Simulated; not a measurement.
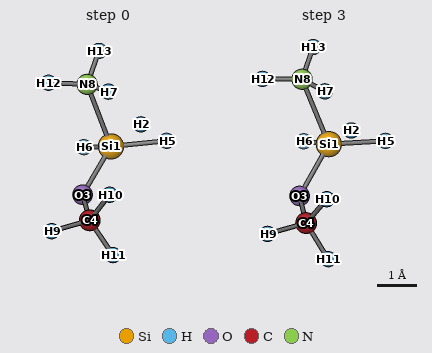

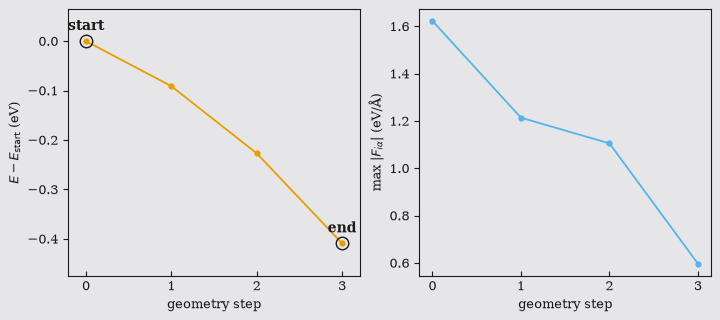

First and last geometry of a saddle-point search of CH₉NOSi, with the history of the run. Style: ball-and-stick. Shown from a free direction.

The calculation used RKS PBE0-D4/def2-SVP.

Input file:
```yaml
crystal:
  periodic: [false, false, false]
  atoms:
    - {symbol: Si, position_ang: [-0.423900, -0.866000, 0.570900]}
    - {symbol: H, position_ang: [1.457800, 0.925900, 0.663500]}
    - {symbol: O, position_ang: [-1.214100, 0.210900, -0.295800]}
    - {symbol: C, position_ang: [-1.080400, 1.603900, -0.436200]}
    - {symbol: H, position_ang: [-0.114300, -0.696900, 1.970200]}
    - {symbol: H, position_ang: [-1.232600, -2.034100, 0.238200]}
    - {symbol: H, position_ang: [1.631700, -0.316600, 0.043600]}
    - {symbol: N, position_ang: [1.209000, -1.280200, -0.241200]}
    - {symbol: H, position_ang: [-1.262600, 1.859400, -1.480000]}
    - {symbol: H, position_ang: [-0.077300, 1.911000, -0.137100]}
    - {symbol: H, position_ang: [-1.816800, 2.098500, 0.197400]}
    - {symbol: H, position_ang: [1.181700, -1.371200, -1.250900]}
    - {symbol: H, position_ang: [1.741700, -2.044500, 0.157400]}
basis:
  gaussian: {orbitals: def2-SVP}
hamiltonian: {xc: pbe0, dispersion: d4}
saddle:
  max_steps: 4
  mode_guess:
    - [-0.0489, -0.2999, -0.1085]
    - [0.1611, -0.0539, -0.1767]
    - [0.1679, -0.0557, -0.0241]
    - [0.0896, -0.0381, 0.0181]
    - [0.1173, 0.0816, -0.1451]
    - [-0.2275, -0.1415, 0.1059]
    - [-0.4449, 0.5780, 0.2920]
    - [-0.0513, -0.0400, 0.0276]
    - [0.0074, -0.0083, 0.0376]
    - [0.0828, 0.0314, -0.0596]
    - [0.1050, -0.0611, 0.0672]
    - [0.0514, 0.0652, 0.0291]
    - [-0.0097, -0.0578, -0.0635]
```

Run as
```bash
dft run in.yaml --threads 4 --pin off --events-out ev --progress --plain --max-ram 9574MiB
```

Did the run converge, and what did it change?

Answer. The relaxation stopped without meeting its thresholds, so the last structure isn't shown to be converged. The input was poor on purpose: too few steps. The largest move after the best rigid fit is that of H2, 0.41 Å. By element the largest moves are H 0.41 Å, Si 0.17 Å, N 0.13 Å, C 0.09 Å, O 0.09 Å. Among the contacts that change: Si1–H2 2.600 → 2.031 Å, H7–N8 1.090 → 1.151 Å, Si1–O3 1.592 → 1.644 Å, Si1–H5 1.443 → 1.494 Å. Bond angles that change, for instance: H5–Si1–H6 115.7° → 103.5°, Si1–N8–H7 91.7° → 80.5°, H7–N8–H13 111.1° → 120.4°. Over 3 geometry steps the energy falls by 0.409 eV. Largest force component: 1.6 eV/Å at the start, 0.6 eV/Å at the end. The run took 12 s on 4 threads of Arm Neoverse V2 (shared host).
